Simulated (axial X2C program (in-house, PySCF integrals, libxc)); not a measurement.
Relativistic diatomic calculation for TcN⁻

TcN⁻, single determinant with M_S = 1/2 and |Λ| = 2. Computed at this level: HF, spin-free X2C-1e, Tc dyall-acv3z, N dyall-av3z (cores contracted) (axial X2C program (in-house, PySCF integrals, libxc)).

The program's output:
```
spin-free X2C-1e  HF
basis functions 216  fitting functions 1014  grid points 5072
iter        total energy     max residual
   1      -4337.448996554     4.30e-01
   2      -4337.476766567     2.28e-02
   3      -4337.478501171     1.47e-01
   4      -4337.484693237     2.77e-02
   5      -4337.486025688     9.63e-03
   6      -4337.488700797     5.06e-02
   7      -4337.491134075     5.70e-02
   8      -4337.493336781     3.21e-02
   9      -4337.495932701     2.36e-02
  10      -4337.496407467     1.53e-02
  11      -4337.496773941     2.18e-03
  12      -4337.496832072     2.93e-03
  13      -4337.496875214     1.64e-03
  14      -4337.496890986     4.02e-04
  15      -4337.496897703     5.90e-04
  16      -4337.496902551     5.41e-04
  17      -4337.496905321     1.75e-04
  18      -4337.496906641     9.04e-05
  19      -4337.496907110     9.84e-05
  20      -4337.496907263     3.15e-05
  21      -4337.496907303     1.32e-05
  22      -4337.496907311     1.19e-05
  23      -4337.496907313     3.90e-06
  24      -4337.496907313     1.89e-06
converged
one-electron -6189.72781464  Coulomb 1885.98750628  exact exchange -134.12354318  xc functional 0.00000000  nuclear repulsion 100.36694423
correlated 13  virtual 299  natural virtual 90  E(MP2) -0.455379683  MP2 remainder -0.037159978
iter   CCSD correlation   residual
   1     -0.374379869   3.02e-01
   2     -0.403924667   1.73e-01
   3     -0.422709025   9.61e-02
   4     -0.429056339   4.57e-02
   5     -0.432253748   2.17e-02
   6     -0.433045286   6.95e-03
   7     -0.433250719   3.06e-03
   8     -0.433317280   1.14e-03
   9     -0.433316594   4.88e-04
  10     -0.433331933   2.00e-04
  11     -0.433328105   8.42e-05
  12     -0.433329365   4.06e-05
  13     -0.433327525   2.42e-05
  14     -0.433326282   1.34e-05
  15     -0.433325581   7.04e-06
  16     -0.433325135   3.76e-06
  17     -0.433324970   1.80e-06
  18     -0.433324901   9.21e-07
  19     -0.433324842   4.86e-07
  20     -0.433324839   2.37e-07
(T) -0.02826830075419512  T1 0.1426  D1 0.3406  max T2 0.148
```

The points of the curve:

| R (Å) | E (hartree) | dipole (D; origin at the first atom, positive when the second is positive) | highest filled (eV) | lowest empty (eV) |
| --- | --- | --- | --- | --- |
| 1.492 | −4337.483405 | 3.64 | −0.34 | 2.05 |
| 1.539 | −4337.491232 | 3.63 | −0.34 | 2.05 |
| 1.587 | −4337.496907 | 3.98 | −0.30 | 2.04 |
| 1.643 | −4337.502791 | 4.30 | −0.28 | 2.03 |
| 1.698 | −4337.507940 | 4.40 | −0.28 | 2.03 |

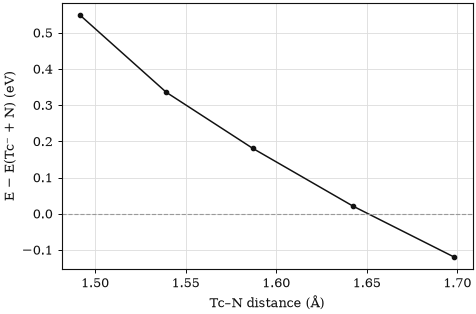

Fig. 1: Energy at 5 bond lengths, for one set of occupations held fixed; the line joins the points. The lowest point is at 1.70 Å, the end of the range, so no minimum is bracketed. The lowest point lies 0.12 eV below Tc⁻ + N.

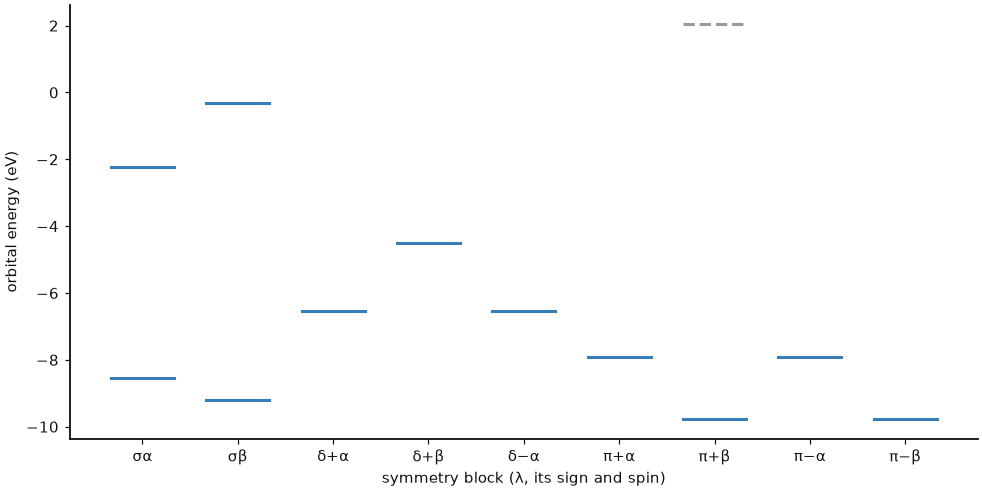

Fig. 2: Orbital energies near the frontier at 1.59 Å, filled (solid) and empty (dashed); a label such as π−α means λ = −1 and α spin. The highest filled orbital (σβ; 68 % Tc s, 22 % Tc p) lies at −0.30 eV, the lowest empty one (π+β; 100 % Tc p) at 2.04 eV.

Input file:
```
{"zs": [43, 7], "q": -1, "bas": ["dyall-acv3z", "dyall-av3z"], "levels": ["PBE0", "HF", "LDA"], "cc": true, "r0": 1.8, "thr": -2.0, "nmax": 90, "npts": 10, "nst": 2, "ntry": 6}
```

The line is the task of a batch: nuclear charges, charge, bases, the levels to run, a first guess of the distance and further settings. This report covers HF without spin-orbit coupling. The log is that of the reference distance 1.587 Å.

The run was one of a batch that the task file lists, launched with:
```bash
python <driver script> task.json out
```

Key numbers:

- outcome: converged
- largest ⟨S²⟩ along the curve: 2.56
- hardware: 1 thread of Arm Neoverse V1, 24 GiB of memory available, shared host
- wall time: 8 s
- peak memory: 0.86 GiB

Remarks:

Hartree–Fock lacks correlation, so it usually binds too weakly. ⟨S²⟩ reaches 2.56 where a pure state of this multiplicity has 0.75, so the determinant is spin-contaminated. To bear in mind: 5 of the 10 points asked for were kept.
